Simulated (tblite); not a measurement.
# Run report: C₃H₃Cl₂FSi, geometry relaxation

- system: C₃H₃Cl₂FSi, SMILES FC(Cl)(Cl)C#C[SiH3]
- method: GFN2-xTB geometry optimisation, gas phase (tblite 0.8.0)

It belongs to a series of runs on one base structure; here: constitutional isomer.

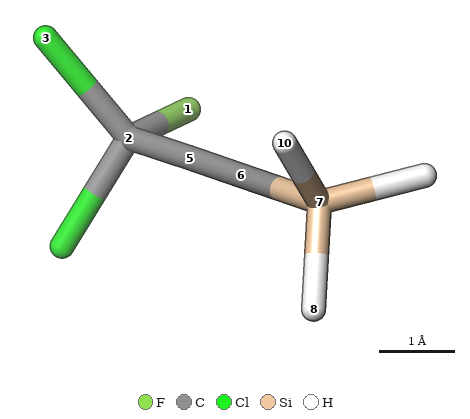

*The starting structure (stick view, seen at a tilt; atoms are numbered from 1 in the order of the input).*

Bond lengths as drawn: C–C 1.21 to 1.46 Å, C–Cl 1.77 to 1.79 Å, C–F 1.36 Å, C–Si 1.86 Å and H–Si 1.48 to 1.49 Å.

## Input
```
{"job": {"kind": "relax", "xc": "GFN2-xTB", "basis": "xTB"}, "charge": 0, "multiplicity": 1}
F      2.742800    -0.817200    -0.810800
C      2.213700     0.065800     0.083700
Cl     2.747300    -0.408000     1.723900
Cl     2.765800     1.705400    -0.309300
C      0.754100     0.005700     0.024200
C     -0.450700    -0.040200    -0.051600
Si    -2.308200    -0.109600    -0.155000
H     -2.839300     1.178100    -0.658100
H     -2.725700    -1.205300    -1.065700
H     -2.890900    -0.370100     1.196100
```

The first line tells a small driver script what to run in tblite; the rest is the geometry in Å.

Launched with:
```bash
OMP_NUM_THREADS=1 python <driver script> task.json out
```

## The program's output
```
step      E/eV     max force
  0    -637.83475    1.044
  1    -637.86077    0.493
  2    -637.87253    1.197
  3    -637.87566    1.172
  4    -637.88255    0.313
  5    -637.88543    0.148
  6    -637.88782    0.236
  7    -637.88977    0.228
  8    -637.89190    0.103
  9    -637.89322    0.104
 10    -637.89407    0.079
 11    -637.89468    0.077
 12    -637.89515    0.068
 13    -637.89547    0.051
 14    -637.89566    0.045
 15    -637.89576    0.026
 16    -637.89580    0.014
 17    -637.89582    0.012
 18    -637.89583    0.014
 19    -637.89585    0.017
 20    -637.89587    0.016
 21    -637.89589    0.013
 22    -637.89590    0.011
 23    -637.89591    0.011
 24    -637.89593    0.016
 25    -637.89595    0.021
 26    -637.89598    0.016
 27    -637.89599    0.009
```

## Trajectory as extended XYZ (Å, eV, eV/Å), 22 of the 28 frames kept, from step=0 to step=27
```
10
Properties=species:S:1:pos:R:3:forces:R:3 step=0 energy=-637.83475
F     2.7428   -0.8172   -0.8108    0.1150   0.2900   0.2240
C     2.2137    0.0658    0.0837   -0.9070  -0.4730  -0.2080
Cl    2.7473   -0.4080    1.7239    0.1250   0.0180  -0.0090
Cl    2.7658    1.7054   -0.3093    0.1480   0.0590  -0.0380
C     0.7541    0.0057    0.0242    0.0570   0.0910  -0.0200
C    -0.4507   -0.0402   -0.0516    0.2420   0.0130   0.0370
Si   -2.3082   -0.1096   -0.1550   -0.6840  -0.1230   0.1240
H    -2.8393    1.1781   -0.6581    0.2740  -0.2310   0.0910
H    -2.7257   -1.2053   -1.0657    0.2680   0.2630   0.2030
H    -2.8909   -0.3701    1.1961    0.3610   0.0920  -0.4040
10
Properties=species:S:1:pos:R:3:forces:R:3 step=1 energy=-637.86077
F     2.7444   -0.8130   -0.8076    0.0930   0.1880   0.1380
C     2.2007    0.0591    0.0808   -0.4120  -0.2560  -0.0890
Cl    2.7491   -0.4077    1.7238    0.0760   0.0230  -0.0410
Cl    2.7679    1.7062   -0.3099    0.0860  -0.0150  -0.0140
C     0.7549    0.0070    0.0239    0.0120   0.0510  -0.0280
C    -0.4472   -0.0400   -0.0511   -0.3230  -0.0070   0.0070
Si   -2.3180   -0.1113   -0.1532   -0.2450  -0.0530   0.0740
H    -2.8354    1.1748   -0.6568    0.2230  -0.1500   0.0610
H    -2.7219   -1.2015   -1.0628    0.2160   0.1640   0.1250
H    -2.8857   -0.3688    1.1904    0.2720   0.0560  -0.2330
10
Properties=species:S:1:pos:R:3:forces:R:3 step=3 energy=-637.87566
F     2.7505   -0.8023   -0.7998    0.0250  -0.0620  -0.0630
C     2.1777    0.0445    0.0761    0.0840   0.1870   0.1330
Cl    2.7536   -0.4063    1.7213   -0.0410   0.0210  -0.0750
Cl    2.7730    1.7051   -0.3106   -0.0520  -0.1180   0.0280
C     0.7410    0.0093    0.0213    0.6060  -0.0220  -0.0110
C    -0.4546   -0.0399   -0.0498   -1.1710  -0.0390  -0.0410
Si   -2.3330   -0.1142   -0.1494    0.3160   0.0750  -0.0810
H    -2.8216    1.1661   -0.6532    0.0910   0.0750  -0.0260
H    -2.7085   -1.1921   -1.0557    0.0910  -0.0850  -0.0740
H    -2.8692   -0.3656    1.1774    0.0500  -0.0330   0.2100
10
Properties=species:S:1:pos:R:3:forces:R:3 step=4 energy=-637.88255
F     2.7504   -0.8037   -0.8011    0.0130  -0.0060  -0.0110
C     2.1807    0.0475    0.0778   -0.0180   0.0850   0.0560
Cl    2.7530   -0.4062    1.7208   -0.0230   0.0160  -0.0510
Cl    2.7722    1.7041   -0.3103   -0.0300  -0.0820   0.0190
C     0.7420    0.0087    0.0210   -0.0130  -0.0320  -0.0390
C    -0.4601   -0.0401   -0.0500   -0.3130  -0.0050   0.0050
Si   -2.3293   -0.1132   -0.1506    0.0870   0.0280  -0.0290
H    -2.8216    1.1675   -0.6537    0.1010   0.0530  -0.0180
H    -2.7085   -1.1936   -1.0570    0.1050  -0.0450  -0.0430
H    -2.8698   -0.3662    1.1805    0.0900  -0.0140   0.1100
10
Properties=species:S:1:pos:R:3:forces:R:3 step=5 energy=-637.88543
F     2.7514   -0.8031   -0.8008   -0.0250   0.0130   0.0140
C     2.1787    0.0484    0.0789   -0.0560   0.0390   0.0060
Cl    2.7528   -0.4057    1.7193   -0.0310   0.0100  -0.0300
Cl    2.7719    1.7020   -0.3099   -0.0350  -0.0520   0.0150
C     0.7379    0.0080    0.0197   -0.1380  -0.0360  -0.0390
C    -0.4663   -0.0401   -0.0496    0.0510   0.0090   0.0210
Si   -2.3285   -0.1127   -0.1511   -0.0360   0.0030  -0.0040
H    -2.8180    1.1680   -0.6538    0.0850   0.0690  -0.0250
H    -2.7048   -1.1939   -1.0574    0.0960  -0.0460  -0.0440
H    -2.8663   -0.3663    1.1823    0.0890  -0.0090   0.0870
10
Properties=species:S:1:pos:R:3:forces:R:3 step=6 energy=-637.88782
F     2.7522   -0.8015   -0.7998   -0.0690   0.0160   0.0230
C     2.1740    0.0492    0.0798   -0.0570   0.0000  -0.0370
Cl    2.7523   -0.4049    1.7171   -0.0480   0.0030  -0.0010
Cl    2.7713    1.6989   -0.3093   -0.0470  -0.0100   0.0090
C     0.7318    0.0068    0.0175   -0.1060  -0.0330  -0.0270
C    -0.4730   -0.0400   -0.0488    0.2340   0.0140   0.0240
Si   -2.3294   -0.1123   -0.1515   -0.1150  -0.0160   0.0160
H    -2.8118    1.1694   -0.6543    0.0600   0.0870  -0.0330
H    -2.6984   -1.1946   -1.0583    0.0750  -0.0530  -0.0500
H    -2.8600   -0.3664    1.1850    0.0730  -0.0080   0.0740
10
Properties=species:S:1:pos:R:3:forces:R:3 step=8 energy=-637.89190
F     2.7490   -0.7984   -0.7971   -0.0860  -0.0280  -0.0190
C     2.1632    0.0507    0.0795    0.0120  -0.0490  -0.0480
Cl    2.7478   -0.4033    1.7135   -0.0710  -0.0100   0.0530
Cl    2.7667    1.6932   -0.3077   -0.0550   0.0810  -0.0090
C     0.7224    0.0030    0.0125    0.0720  -0.0030   0.0130
C    -0.4812   -0.0394   -0.0465    0.1030   0.0020   0.0040
Si   -2.3360   -0.1122   -0.1515   -0.0700  -0.0150   0.0220
H    -2.7969    1.1774   -0.6570    0.0230   0.0490  -0.0180
H    -2.6821   -1.1993   -1.0632    0.0350  -0.0260  -0.0250
H    -2.8441   -0.3671    1.1950    0.0360  -0.0010   0.0270
10
Properties=species:S:1:pos:R:3:forces:R:3 step=9 energy=-637.89322
F     2.7455   -0.7984   -0.7969   -0.0550  -0.0470  -0.0430
C     2.1607    0.0508    0.0784    0.0330  -0.0480  -0.0250
Cl    2.7443   -0.4030    1.7135   -0.0660  -0.0110   0.0550
Cl    2.7636    1.6930   -0.3073   -0.0490   0.0910  -0.0140
C     0.7214    0.0014    0.0111    0.0800   0.0120   0.0230
C    -0.4817   -0.0392   -0.0456   -0.0120  -0.0050  -0.0060
Si   -2.3392   -0.1124   -0.1511    0.0020  -0.0020   0.0110
H    -2.7915    1.1819   -0.6587    0.0190   0.0040   0.0000
H    -2.6759   -1.2020   -1.0659    0.0240   0.0030   0.0010
H    -2.8382   -0.3675    1.1999    0.0250   0.0030  -0.0020
10
Properties=species:S:1:pos:R:3:forces:R:3 step=10 energy=-637.89407
F     2.7422   -0.7996   -0.7978   -0.0210  -0.0480  -0.0480
C     2.1604    0.0502    0.0774    0.0290  -0.0320  -0.0020
Cl    2.7408   -0.4031    1.7147   -0.0560  -0.0080   0.0380
Cl    2.7605    1.6948   -0.3073   -0.0420   0.0660  -0.0130
C     0.7221    0.0007    0.0108    0.0380   0.0190   0.0220
C    -0.4810   -0.0391   -0.0452   -0.0640  -0.0080  -0.0090
Si   -2.3409   -0.1125   -0.1506    0.0550   0.0080   0.0000
H    -2.7884    1.1848   -0.6597    0.0200  -0.0300   0.0130
H    -2.6722   -1.2038   -1.0676    0.0200   0.0250   0.0200
H    -2.8347   -0.3677    1.2029    0.0200   0.0060  -0.0220
10
Properties=species:S:1:pos:R:3:forces:R:3 step=12 energy=-637.89515
F     2.7373   -0.8033   -0.8012    0.0110  -0.0050  -0.0090
C     2.1613    0.0479    0.0759   -0.0090   0.0090   0.0120
Cl    2.7337   -0.4036    1.7179   -0.0310  -0.0010  -0.0150
Cl    2.7547    1.6999   -0.3080   -0.0320  -0.0200  -0.0030
C     0.7231    0.0008    0.0116   -0.0300   0.0130   0.0080
C    -0.4803   -0.0393   -0.0452   -0.0130  -0.0040  -0.0050
Si   -2.3399   -0.1123   -0.1501    0.0670   0.0100  -0.0060
H    -2.7840    1.1864   -0.6600    0.0140  -0.0390   0.0180
H    -2.6671   -1.2043   -1.0683    0.0120   0.0310   0.0270
H    -2.8298   -0.3676    1.2049    0.0120   0.0070  -0.0270
10
Properties=species:S:1:pos:R:3:forces:R:3 step=13 energy=-637.89547
F     2.7360   -0.8044   -0.8025    0.0080   0.0150   0.0120
C     2.1609    0.0470    0.0756   -0.0170   0.0180   0.0050
Cl    2.7306   -0.4038    1.7185   -0.0230  -0.0010  -0.0260
Cl    2.7520    1.7012   -0.3083   -0.0280  -0.0430   0.0000
C     0.7225    0.0013    0.0121   -0.0220   0.0050   0.0010
C    -0.4808   -0.0395   -0.0452    0.0270  -0.0010  -0.0020
Si   -2.3383   -0.1120   -0.1500    0.0380   0.0050  -0.0010
H    -2.7818    1.1858   -0.6597    0.0060  -0.0210   0.0110
H    -2.6648   -1.2035   -1.0677    0.0060   0.0190   0.0160
H    -2.8274   -0.3674    1.2047    0.0060   0.0050  -0.0170
10
Properties=species:S:1:pos:R:3:forces:R:3 step=14 energy=-637.89566
F     2.7355   -0.8048   -0.8029    0.0030   0.0210   0.0200
C     2.1600    0.0467    0.0755   -0.0140   0.0160  -0.0020
Cl    2.7283   -0.4039    1.7184   -0.0160  -0.0030  -0.0210
Cl    2.7498    1.7011   -0.3084   -0.0220  -0.0390  -0.0010
C     0.7219    0.0016    0.0122   -0.0020  -0.0010  -0.0040
C    -0.4812   -0.0396   -0.0453    0.0390   0.0010   0.0000
Si   -2.3368   -0.1118   -0.1500    0.0110   0.0000   0.0040
H    -2.7801    1.1850   -0.6592   -0.0010  -0.0030   0.0040
H    -2.6629   -1.2026   -1.0671    0.0010   0.0060   0.0060
H    -2.8256   -0.3671    1.2042    0.0010   0.0030  -0.0060
10
Properties=species:S:1:pos:R:3:forces:R:3 step=15 energy=-637.89576
F     2.7352   -0.8045   -0.8028    0.0030   0.0160   0.0160
C     2.1593    0.0469    0.0755   -0.0040   0.0080  -0.0040
Cl    2.7267   -0.4040    1.7179   -0.0100  -0.0060  -0.0080
Cl    2.7482    1.7002   -0.3085   -0.0140  -0.0200  -0.0040
C     0.7216    0.0017    0.0123    0.0130  -0.0040  -0.0060
C    -0.4811   -0.0397   -0.0453    0.0260   0.0010  -0.0010
Si   -2.3356   -0.1116   -0.1499   -0.0050  -0.0020   0.0060
H    -2.7791    1.1846   -0.6589   -0.0040   0.0070   0.0000
H    -2.6618   -1.2021   -1.0667   -0.0010  -0.0020  -0.0010
H    -2.8245   -0.3669    1.2039   -0.0020   0.0020   0.0010
10
Properties=species:S:1:pos:R:3:forces:R:3 step=17 energy=-637.89582
F     2.7354   -0.8040   -0.8023    0.0110   0.0030   0.0020
C     2.1591    0.0474    0.0754    0.0040  -0.0020   0.0000
Cl    2.7255   -0.4044    1.7175   -0.0040  -0.0070   0.0060
Cl    2.7469    1.6992   -0.3088   -0.0040   0.0060  -0.0070
C     0.7222    0.0016    0.0121    0.0040  -0.0040  -0.0060
C    -0.4803   -0.0397   -0.0454   -0.0040   0.0000  -0.0020
Si   -2.3350   -0.1116   -0.1497   -0.0040   0.0010   0.0010
H    -2.7790    1.1847   -0.6588   -0.0020   0.0040   0.0010
H    -2.6616   -1.2020   -1.0665    0.0000  -0.0010   0.0000
H    -2.8243   -0.3668    1.2039   -0.0010   0.0010   0.0030
10
Properties=species:S:1:pos:R:3:forces:R:3 step=18 energy=-637.89583
F     2.7357   -0.8038   -0.8021    0.0140   0.0000  -0.0010
C     2.1593    0.0475    0.0754    0.0030  -0.0030   0.0020
Cl    2.7252   -0.4047    1.7176   -0.0030  -0.0050   0.0060
Cl    2.7466    1.6992   -0.3091   -0.0020   0.0080  -0.0060
C     0.7225    0.0015    0.0119   -0.0030  -0.0040  -0.0050
C    -0.4800   -0.0397   -0.0455   -0.0080   0.0000  -0.0020
Si   -2.3350   -0.1116   -0.1496    0.0000   0.0020  -0.0010
H    -2.7792    1.1848   -0.6587   -0.0010   0.0010   0.0030
H    -2.6617   -1.2020   -1.0665    0.0000   0.0000   0.0010
H    -2.8244   -0.3667    1.2040   -0.0010   0.0010   0.0020
10
Properties=species:S:1:pos:R:3:forces:R:3 step=19 energy=-637.89585
F     2.7364   -0.8035   -0.8018    0.0160  -0.0040  -0.0030
C     2.1595    0.0476    0.0754    0.0010  -0.0040   0.0020
Cl    2.7246   -0.4052    1.7179   -0.0020  -0.0020   0.0050
Cl    2.7459    1.6993   -0.3096    0.0010   0.0090  -0.0020
C     0.7229    0.0012    0.0114   -0.0110  -0.0040  -0.0050
C    -0.4797   -0.0397   -0.0456   -0.0100  -0.0010  -0.0020
Si   -2.3350   -0.1115   -0.1494    0.0030   0.0030  -0.0030
H    -2.7794    1.1851   -0.6586    0.0010  -0.0030   0.0040
H    -2.6617   -1.2020   -1.0664    0.0010   0.0030   0.0030
H    -2.8245   -0.3666    1.2042    0.0000   0.0010   0.0020
10
Properties=species:S:1:pos:R:3:forces:R:3 step=21 energy=-637.89589
F     2.7395   -0.8027   -0.8010    0.0090  -0.0060  -0.0020
C     2.1598    0.0473    0.0754   -0.0020  -0.0040  -0.0020
Cl    2.7225   -0.4067    1.7187   -0.0020   0.0090  -0.0030
Cl    2.7440    1.6999   -0.3110    0.0020   0.0040   0.0080
C     0.7230    0.0002    0.0099   -0.0110  -0.0060  -0.0030
C    -0.4797   -0.0397   -0.0461   -0.0030  -0.0010  -0.0020
Si   -2.3351   -0.1111   -0.1491    0.0040   0.0030  -0.0030
H    -2.7795    1.1855   -0.6579    0.0010  -0.0030   0.0030
H    -2.6614   -1.2019   -1.0660    0.0000   0.0030   0.0030
H    -2.8243   -0.3661    1.2046    0.0010   0.0010   0.0000
10
Properties=species:S:1:pos:R:3:forces:R:3 step=22 energy=-637.89590
F     2.7407   -0.8025   -0.8008    0.0040  -0.0040   0.0000
C     2.1597    0.0471    0.0754   -0.0010  -0.0030  -0.0050
Cl    2.7219   -0.4069    1.7189   -0.0030   0.0100  -0.0040
Cl    2.7435    1.7001   -0.3112    0.0000   0.0000   0.0110
C     0.7228   -0.0003    0.0093   -0.0020  -0.0060  -0.0030
C    -0.4799   -0.0397   -0.0463    0.0020  -0.0010  -0.0020
Si   -2.3351   -0.1110   -0.1491    0.0010   0.0010   0.0000
H    -2.7794    1.1856   -0.6576   -0.0010   0.0000   0.0020
H    -2.6612   -1.2018   -1.0658   -0.0020   0.0010   0.0020
H    -2.8241   -0.3659    1.2048    0.0010   0.0010   0.0000
10
Properties=species:S:1:pos:R:3:forces:R:3 step=23 energy=-637.89591
F     2.7415   -0.8025   -0.8007    0.0000  -0.0020   0.0010
C     2.1596    0.0468    0.0752    0.0000  -0.0010  -0.0060
Cl    2.7214   -0.4068    1.7188   -0.0030   0.0100  -0.0040
Cl    2.7432    1.7002   -0.3111   -0.0010  -0.0020   0.0110
C     0.7226   -0.0007    0.0089    0.0060  -0.0060  -0.0040
C    -0.4801   -0.0397   -0.0465    0.0040  -0.0010  -0.0020
Si   -2.3351   -0.1109   -0.1490   -0.0020  -0.0010   0.0020
H    -2.7793    1.1856   -0.6574   -0.0020   0.0030   0.0010
H    -2.6610   -1.2017   -1.0657   -0.0030   0.0000   0.0000
H    -2.8239   -0.3658    1.2049    0.0000   0.0010   0.0000
10
Properties=species:S:1:pos:R:3:forces:R:3 step=24 energy=-637.89593
F     2.7428   -0.8025   -0.8005   -0.0050   0.0010   0.0020
C     2.1595    0.0465    0.0749    0.0010   0.0000  -0.0060
Cl    2.7207   -0.4064    1.7188   -0.0030   0.0090  -0.0010
Cl    2.7428    1.7004   -0.3107   -0.0030  -0.0050   0.0100
C     0.7225   -0.0015    0.0081    0.0140  -0.0060  -0.0050
C    -0.4803   -0.0398   -0.0468    0.0060  -0.0020  -0.0020
Si   -2.3351   -0.1107   -0.1490   -0.0040  -0.0020   0.0050
H    -2.7793    1.1857   -0.6571   -0.0030   0.0050  -0.0010
H    -2.6610   -1.2015   -1.0654   -0.0040  -0.0020  -0.0010
H    -2.8237   -0.3655    1.2051    0.0000   0.0010   0.0000
10
Properties=species:S:1:pos:R:3:forces:R:3 step=26 energy=-637.89598
F     2.7469   -0.8027   -0.7998   -0.0090   0.0060   0.0000
C     2.1598    0.0455    0.0736    0.0020   0.0020  -0.0010
Cl    2.7179   -0.4050    1.7188    0.0000   0.0020   0.0080
Cl    2.7409    1.7010   -0.3090   -0.0040  -0.0060   0.0020
C     0.7229   -0.0045    0.0053    0.0140  -0.0010  -0.0080
C    -0.4800   -0.0403   -0.0481    0.0040  -0.0040  -0.0030
Si   -2.3350   -0.1101   -0.1485   -0.0040  -0.0030   0.0040
H    -2.7798    1.1864   -0.6559   -0.0010   0.0040  -0.0010
H    -2.6614   -1.2011   -1.0646   -0.0050  -0.0010  -0.0020
H    -2.8233   -0.3647    1.2057    0.0020   0.0010   0.0000
10
Properties=species:S:1:pos:R:3:forces:R:3 step=27 energy=-637.89599
F     2.7481   -0.8027   -0.7997   -0.0060   0.0050  -0.0020
C     2.1601    0.0453    0.0732    0.0010   0.0010   0.0030
Cl    2.7169   -0.4045    1.7190    0.0020   0.0000   0.0090
Cl    2.7401    1.7011   -0.3085   -0.0010  -0.0030   0.0000
C     0.7234   -0.0055    0.0042    0.0040   0.0010  -0.0080
C    -0.4796   -0.0405   -0.0486    0.0010  -0.0040  -0.0030
Si   -2.3349   -0.1100   -0.1482   -0.0010  -0.0010   0.0010
H    -2.7801    1.1867   -0.6555    0.0010   0.0010   0.0000
H    -2.6617   -1.2010   -1.0644   -0.0040   0.0010   0.0000
H    -2.8233   -0.3644    1.2060    0.0030   0.0010   0.0000
```

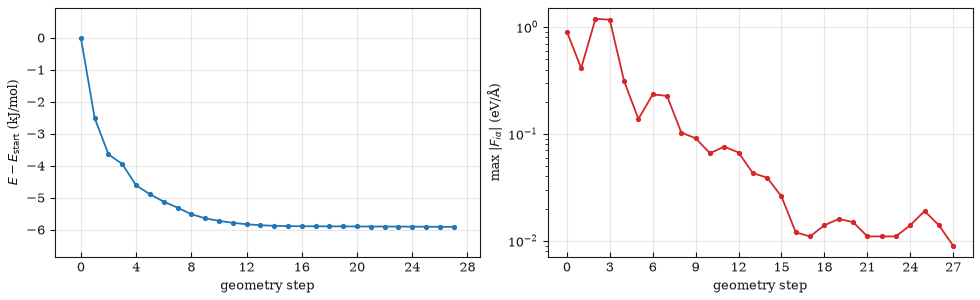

*Progress of the relaxation, step by step (steps are counted from 0).*

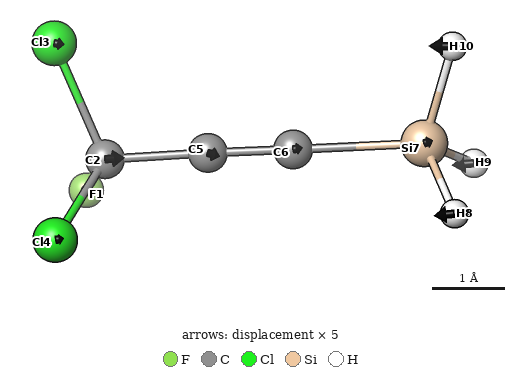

*The starting structure with the displacements as black arrows, magnified 5 times (ball-and-stick view, seen at a tilt). The two geometries are laid on each other by the best rigid fit.*

The energy falls by 5.91 kJ/mol in 27 geometry steps. The largest force component goes from 0.91 to 0.009 eV/Å. H10 moves most after the best rigid fit: 0.069 Å. Largest moves by element: H 0.069 Å, C 0.058 Å, Cl 0.031 Å, Si 0.028 Å, F 0.019 Å. Among the contacts that change: Si7–H10 1.494 → 1.462 Å, C2–C5 1.462 → 1.439 Å, C2–Cl4 1.774 → 1.795 Å, Si7–H8 1.481 → 1.462 Å. Among the angles that change: H9–Si7–H10 108.4° → 112.1°, C6–Si7–H8 110.1° → 106.8°, F1–C2–C5 109.5° → 112.4°. (Atoms are counted from 1 in the order of the input.)

## Summary

- outcome: converged
- total energy: −637.8960 eV
- hardware: 1 CPU thread, shared host
- peak memory: 0.18 GiB

Time and hardware: the GFN2-xTB geometry optimisation behind this (10 atoms in its input) needed 0.19 s of wall time on one thread of Arm Neoverse V1. The machine was shared with other jobs, which can slow a run.
